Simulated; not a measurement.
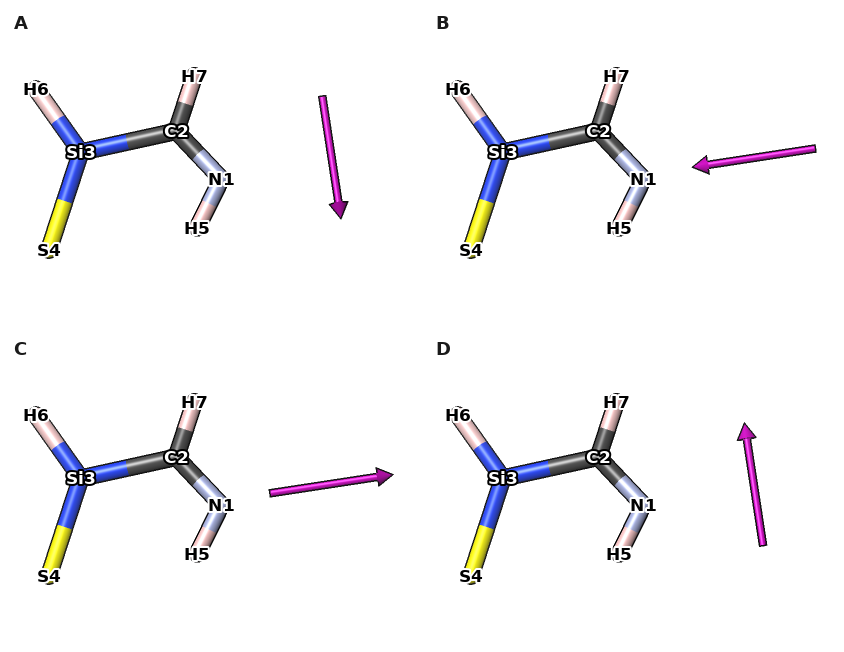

The same molecule four times, each with an arrow. The geometry was computed by an optimisation with PBE-D4/def2-SVP. No frequency run is at hand to confirm it as a minimum. Level of theory: RKS PBE-D4/def2-SVP.

### Which arrow points along the dipole moment, from the negative to the positive end?

D. The dipole moment is 2.19 D; it points from the side of S4, H5 to the side of H6 (the outermost atoms at the two ends).

Cost: the run behind this (7 atoms in its input) took 22 s (wall time) on 2 threads of Arm Neoverse V1. The host was shared with other jobs. The program was a development build.
